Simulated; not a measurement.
# Electron bands of 1T-SrBr₂ monolayer

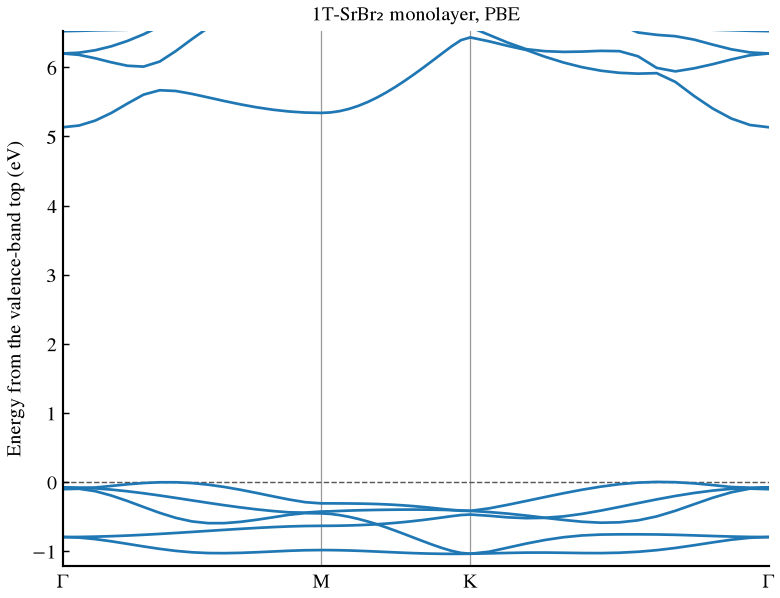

1T-SrBr₂ monolayer, a = 4.530 Å in the plane. The plot shows bands taken from a PBE calculation by the program (a plane-wave cutoff of 420 eV and 12 × 12 × 1 k-points). Zero is the top of the valence band.

On the lines shown, the highest filled state is between Γ and K (about 38 % of the way from Γ), the lowest empty one at Γ. The gap between them is 5.13 eV and indirect; the smallest vertical gap is 5.21 eV, at Γ. Another maximum, between Γ and M (about 37 % of the way from Γ), lies only 5 meV lower. The uppermost set of filled bands, five in number, spans 1.0 eV on these lines. PBE as a rule gives too small a gap, so the measured one is probably larger. Spin–orbit coupling isn't included.

| point | highest filled (eV) | lowest empty (eV) | difference (eV) |
| --- | --- | --- | --- |
| Γ | −0.08 | 5.13 | 5.21 |
| M | −0.31 | 5.34 | 5.65 |
| K | −0.42 | 6.43 | 6.85 |

Cost of the run (SCF, bands and DOS, PBE-D3(BJ), SrBr2, 3 atoms, k-mesh 12×12×1, cutoff 420 eV): 12 s of wall time on 2 threads of Arm Neoverse V2, shared host.
